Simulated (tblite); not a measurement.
Geometry relaxation, with input and output: C5H10SSi

C5H10SSi, computed with GFN2-xTB geometry optimisation, gas phase (tblite 0.8.0).

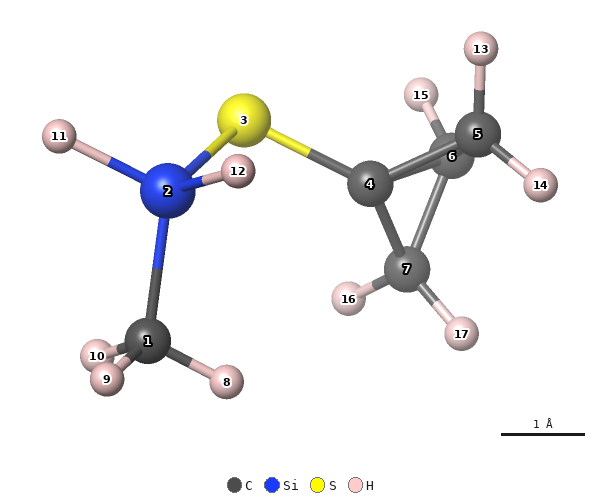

Fig. 1: The starting structure (ball-and-stick view, seen at a tilt; atoms are numbered from 1 in the order of the input).

### Input file
```
{"job": {"kind": "relax", "xc": "GFN2-xTB", "basis": "xTB"}, "charge": 0, "multiplicity": 1}
C      2.423500    -0.735100     0.694000
Si     1.778600     1.003700     0.747500
S     -0.320300     0.963400     1.141900
C     -0.947100     0.179100    -0.246800
C     -1.739500     0.774500    -1.327100
C     -2.460300    -0.066200    -0.342100
C     -1.496300    -1.199500    -0.302600
H      1.946900    -1.299000    -0.104800
H      3.499800    -0.752600     0.518800
H      2.222400    -1.261700     1.639100
H      2.447300     1.757800     1.841900
H      2.017300     1.686900    -0.533500
H     -1.928400     1.846700    -1.306800
H     -1.605000     0.394900    -2.345200
H     -3.021700     0.314800     0.503200
H     -1.481500    -1.812300     0.610000
H     -1.342800    -1.783400    -1.197400
```

The first line tells a small driver script what to run in tblite; the rest is the geometry in Å.

Run as:
```bash
OMP_NUM_THREADS=1 python <driver script> task.json out
```

### The program's output
```
step      E/eV     max force
  0    -563.57141    1.588
  1    -563.65858    0.861
  2    -563.68903    0.497
  3    -563.70610    0.448
  4    -563.72141    0.392
  5    -563.73893    0.380
  6    -563.75870    0.368
  7    -563.77340    0.264
  8    -563.78186    0.235
  9    -563.78857    0.224
 10    -563.79725    0.279
 11    -563.80706    0.275
 12    -563.81544    0.215
 13    -563.82083    0.174
 14    -563.82531    0.169
 15    -563.83000    0.195
 16    -563.83426    0.188
 17    -563.83772    0.121
 18    -563.84052    0.145
 19    -563.84317    0.137
 20    -563.84599    0.159
 21    -563.84829    0.133
 22    -563.84964    0.090
 23    -563.85050    0.083
 24    -563.85121    0.078
 25    -563.85219    0.088
 26    -563.85305    0.120
 27    -563.85426    0.116
 28    -563.85555    0.096
 29    -563.85684    0.096
 30    -563.85788    0.101
 31    -563.85881    0.109
 32    -563.85971    0.081
 33    -563.86051    0.058
 34    -563.86114    0.050
 35    -563.86171    0.059
 36    -563.86237    0.077
 37    -563.86314    0.082
 38    -563.86396    0.067
 39    -563.86470    0.060
 40    -563.86537    0.073
 41    -563.86595    0.084
 42    -563.86640    0.061
 43    -563.86672    0.037
 44    -563.86698    0.037
 45    -563.86728    0.039
 46    -563.86758    0.045
 47    -563.86786    0.042
 48    -563.86815    0.046
 49    -563.86852    0.056
 50    -563.86904    0.057
 51    -563.86965    0.059
 52    -563.87015    0.045
 53    -563.87046    0.042
 54    -563.87067    0.039
 55    -563.87089    0.033
 56    -563.87112    0.034
 57    -563.87136    0.034
 58    -563.87159    0.037
 59    -563.87180    0.035
 60    -563.87195    0.024
 61    -563.87205    0.024
 62    -563.87211    0.021
 63    -563.87218    0.023
 64    -563.87227    0.022
 65    -563.87235    0.020
 66    -563.87240    0.013
 67    -563.87243    0.012
 68    -563.87246    0.010
```

### Trajectory as extended XYZ (Å, eV, eV/Å), 6 of the 69 frames kept, from step=0 to step=68
```
17
Properties=species:S:1:pos:R:3:forces:R:3 step=0 energy=-563.57141
C     2.4235   -0.7351    0.6940    0.2790  -0.9130   0.1940
Si    1.7786    1.0037    0.7475    0.5830   1.0800   0.1100
S    -0.3203    0.9634    1.1419    0.4290   0.8340   1.2820
C    -0.9471    0.1791   -0.2468    0.4980  -0.6270  -0.2720
C    -1.7395    0.7745   -1.3271   -0.4000   0.5650  -1.1380
C    -2.4603   -0.0662   -0.3421   -0.4260   0.1720   0.6460
C    -1.4963   -1.1995   -0.3026   -0.2290  -0.6180   0.4700
H     1.9469   -1.2990   -0.1048    0.0390  -0.0960   0.0220
H     3.4998   -0.7526    0.5188   -0.1690  -0.0480   0.0460
H     2.2224   -1.2617    1.6391    0.1140   0.1310  -0.3550
H     2.4473    1.7578    1.8419   -0.4280  -0.2130  -0.3190
H     2.0173    1.6869   -0.5335   -0.1310  -0.0690   0.1190
H    -1.9284    1.8467   -1.3068    0.0960  -0.1280   0.0350
H    -1.6050    0.3949   -2.3452   -0.0510   0.0090   0.2640
H    -3.0217    0.3148    0.5032   -0.2910  -0.3680  -0.5500
H    -1.4815   -1.8123    0.6100    0.0950   0.3120  -0.3490
H    -1.3428   -1.7834   -1.1974   -0.0080  -0.0240  -0.2040
17
Properties=species:S:1:pos:R:3:forces:R:3 step=14 energy=-563.82531
C     2.4706   -0.7750    0.6764   -0.0190  -0.0580  -0.0110
Si    1.8744    1.0190    0.7210   -0.0720   0.1150   0.0200
S    -0.2273    1.0655    1.2056   -0.0780  -0.0190   0.0520
C    -1.0074    0.2282   -0.1375   -0.1060  -0.0190   0.0990
C    -1.7543    0.7862   -1.3118    0.1470   0.0080  -0.0210
C    -2.4756   -0.0469   -0.3027    0.0390   0.0450   0.0430
C    -1.5052   -1.1820   -0.2669    0.1260   0.0020  -0.0130
H     1.9643   -1.3252   -0.1127   -0.0100  -0.0410  -0.0250
H     3.5394   -0.8532    0.4988   -0.0290   0.0410   0.0310
H     2.2425   -1.2726    1.6174    0.0530  -0.0090  -0.0280
H     2.4023    1.7957    1.8367    0.0610  -0.0440  -0.0530
H     2.0133    1.7055   -0.5590    0.0630  -0.0340  -0.0370
H    -1.9082    1.8598   -1.3198   -0.1340  -0.1030  -0.0110
H    -1.5592    0.3566   -2.2909    0.0180   0.0600   0.0110
H    -3.3163    0.1727    0.3178   -0.0060   0.0010  -0.0190
H    -1.4592   -1.8154    0.6131   -0.1080   0.0910  -0.0560
H    -1.3009   -1.7071   -1.1955    0.0540  -0.0350   0.0180
17
Properties=species:S:1:pos:R:3:forces:R:3 step=27 energy=-563.85426
C     2.4548   -0.7867    0.6617   -0.0230   0.0440  -0.0150
Si    1.8523    1.0102    0.7105   -0.0530  -0.0500  -0.0150
S    -0.2397    1.0937    1.2562   -0.0130   0.0360   0.0600
C    -1.0523    0.2635   -0.0679    0.0540   0.0340  -0.0340
C    -1.7354    0.7983   -1.2936   -0.0190  -0.0090   0.0180
C    -2.4840   -0.0521   -0.3169    0.0260  -0.0750  -0.0840
C    -1.4848   -1.1628   -0.2438    0.0270   0.0120   0.0050
H     1.9654   -1.3549   -0.1264    0.0080   0.0150   0.0160
H     3.5258   -0.8156    0.4794   -0.0410  -0.0570   0.0250
H     2.2524   -1.2900    1.6051    0.0440  -0.0030  -0.0390
H     2.4556    1.7733    1.7934    0.0040   0.0030   0.0090
H     2.0246    1.6632   -0.5836   -0.0430   0.0000  -0.0270
H    -1.9764    1.8531   -1.3183    0.0480   0.0150   0.0070
H    -1.4686    0.3835   -2.2612    0.0030   0.0070   0.0120
H    -3.3902    0.1141    0.2188   -0.0500   0.0250   0.0320
H    -1.5027   -1.7973    0.6322    0.0190   0.0030   0.0330
H    -1.2038   -1.6813   -1.1556    0.0060  -0.0010  -0.0040
17
Properties=species:S:1:pos:R:3:forces:R:3 step=41 energy=-563.86595
C     2.4187   -0.7992    0.6455   -0.0230   0.0000  -0.0100
Si    1.7953    0.9883    0.7033    0.0370   0.0750   0.0050
S    -0.2714    1.1161    1.3159   -0.0320  -0.0230  -0.0140
C    -1.0440    0.2923   -0.0366   -0.0260  -0.0150   0.0090
C    -1.6951    0.8125   -1.2829   -0.0180  -0.0050  -0.0080
C    -2.4591   -0.0613   -0.3389    0.0020   0.0030   0.0370
C    -1.4334   -1.1437   -0.2190    0.0120  -0.0110   0.0030
H     1.9243   -1.3666   -0.1376   -0.0260  -0.0360  -0.0170
H     3.4862   -0.8240    0.4479   -0.0060   0.0020  -0.0030
H     2.2431   -1.3124    1.5871   -0.0090  -0.0100   0.0110
H     2.4503    1.7612    1.7483    0.0230   0.0220  -0.0020
H     1.8800    1.6176   -0.6128    0.0000  -0.0080   0.0060
H    -1.9540    1.8629   -1.3098    0.0150   0.0190  -0.0020
H    -1.3920    0.4097   -2.2442    0.0410  -0.0030   0.0030
H    -3.3873    0.0895    0.1677    0.0160  -0.0040  -0.0050
H    -1.4644   -1.7638    0.6681    0.0050  -0.0170  -0.0090
H    -1.1042   -1.6671   -1.1119   -0.0090   0.0100  -0.0050
17
Properties=species:S:1:pos:R:3:forces:R:3 step=54 energy=-563.87067
C     2.3686   -0.7972    0.6353   -0.0070   0.0020  -0.0030
Si    1.7783    1.0030    0.7029   -0.0050  -0.0070  -0.0070
S    -0.2791    1.1128    1.3581    0.0210  -0.0070  -0.0060
C    -1.0341    0.2906   -0.0040    0.0160  -0.0060  -0.0120
C    -1.6558    0.8123   -1.2648   -0.0020  -0.0080   0.0050
C    -2.4362   -0.0682   -0.3374   -0.0120  -0.0010  -0.0070
C    -1.4059   -1.1471   -0.2134   -0.0110   0.0020   0.0010
H     1.8471   -1.3593   -0.1359   -0.0130   0.0070   0.0100
H     3.4310   -0.8405    0.4131   -0.0130  -0.0120   0.0090
H     2.2029   -1.3069    1.5816    0.0090   0.0080  -0.0080
H     2.4780    1.7963    1.7013    0.0040   0.0040   0.0270
H     1.8185    1.6103   -0.6235    0.0030   0.0210  -0.0330
H    -1.9163    1.8628   -1.3021    0.0140  -0.0200   0.0160
H    -1.3165    0.4075   -2.2139   -0.0150   0.0190   0.0000
H    -3.3777    0.0711    0.1462   -0.0050   0.0010  -0.0030
H    -1.4418   -1.7844    0.6609   -0.0180  -0.0010  -0.0030
H    -1.0682   -1.6511   -1.1142    0.0330  -0.0020   0.0140
17
Properties=species:S:1:pos:R:3:forces:R:3 step=68 energy=-563.87246
C     2.3469   -0.7907    0.6290   -0.0030  -0.0020   0.0010
Si    1.7803    1.0168    0.6934    0.0070   0.0020  -0.0030
S    -0.2724    1.1082    1.3647   -0.0050  -0.0050  -0.0050
C    -1.0247    0.2794    0.0045   -0.0050   0.0000  -0.0040
C    -1.6388    0.8101   -1.2562    0.0020   0.0000  -0.0050
C    -2.4262   -0.0749   -0.3407    0.0090   0.0000  -0.0040
C    -1.3984   -1.1562   -0.2122   -0.0030  -0.0030   0.0010
H     1.8010   -1.3501   -0.1268   -0.0080   0.0010   0.0000
H     3.4045   -0.8607    0.3933   -0.0040   0.0040  -0.0020
H     2.1840   -1.2858    1.5833    0.0080  -0.0050   0.0020
H     2.4846    1.8041    1.6954   -0.0050  -0.0070  -0.0020
H     1.8136    1.6273   -0.6336    0.0040   0.0060   0.0040
H    -1.8932    1.8620   -1.2808   -0.0040   0.0000   0.0000
H    -1.3000    0.4169   -2.2099    0.0050  -0.0020   0.0030
H    -3.3713    0.0621    0.1364   -0.0030   0.0010   0.0010
H    -1.4507   -1.7973    0.6586    0.0070   0.0030   0.0070
H    -1.0461   -1.6592   -1.1082   -0.0020   0.0070   0.0050
```

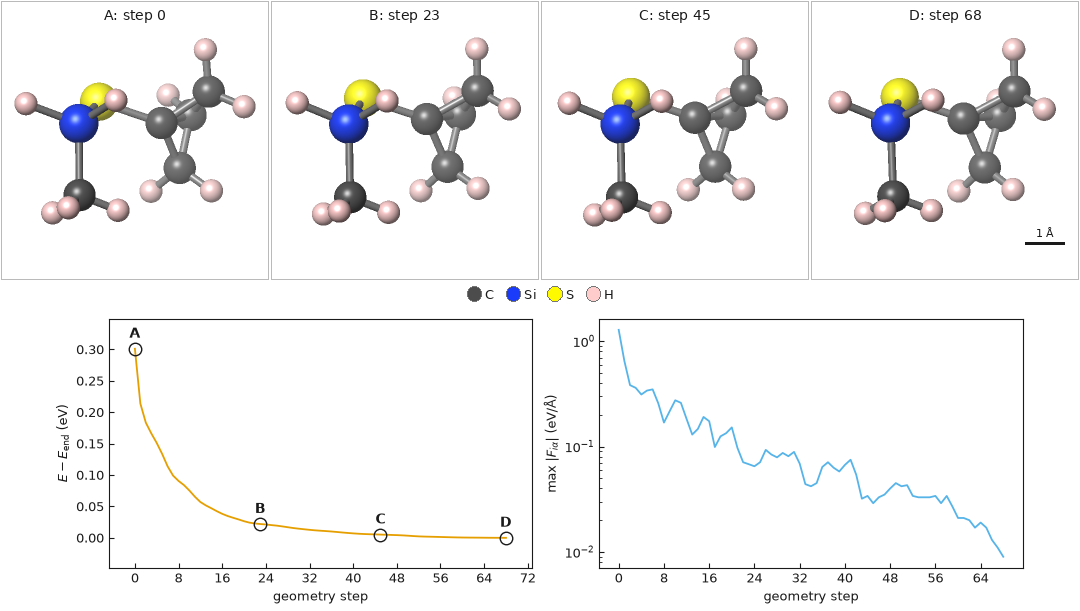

Fig. 2: Frames of the relaxation (ball-and-stick view, seen at a tilt) above the curves, on which the letters mark them (steps are counted from 0).

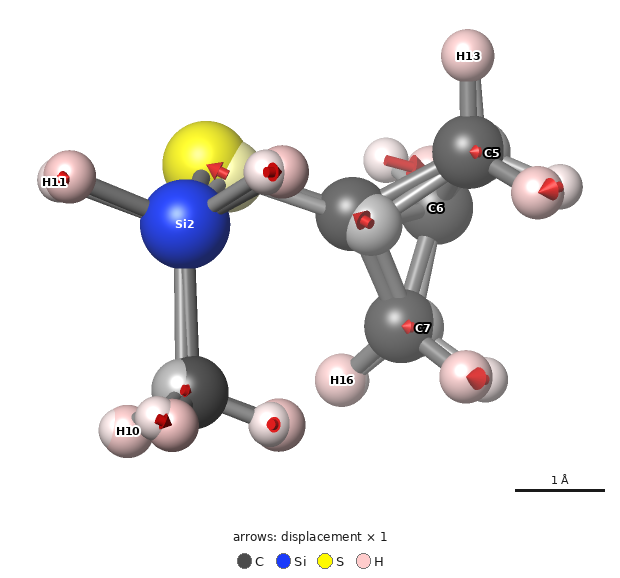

Fig. 3: Start (faint) and end (solid) with the displacements as red arrows, at true length (ball-and-stick view, seen at a tilt). The two geometries are laid on each other by the best rigid fit. The atom that moves furthest after the best rigid fit is H15 (0.57 Å). Largest moves by element: H 0.57 Å, C 0.28 Å, S 0.27 Å, Si 0.05 Å. Among the contacts that change: C4–C6 1.536 → 1.486 Å, S3–C4 1.714 → 1.762 Å, C1–Si2 1.855 → 1.895 Å, C4–C5 1.466 → 1.499 Å. Among the angles that change: C4–C6–H15 113.9° → 134.5°, S3–C4–C6 118.9° → 134.0°, C5–C6–H15 124.8° → 131.5°. After 68 geometry steps the energy has fallen by 0.301 eV. The largest force component goes from 1.3 to 0.009 eV/Å. (Atoms are counted from 1 in the order of the input.)

### Summary

- outcome: converged
- total energy: −563.8725 eV
- hardware: 1 CPU thread, shared host
- wall time: 0.52 s
- peak memory: 0.18 GiB

Hardware used: one thread of Arm Neoverse V1. The machine was shared with other jobs.
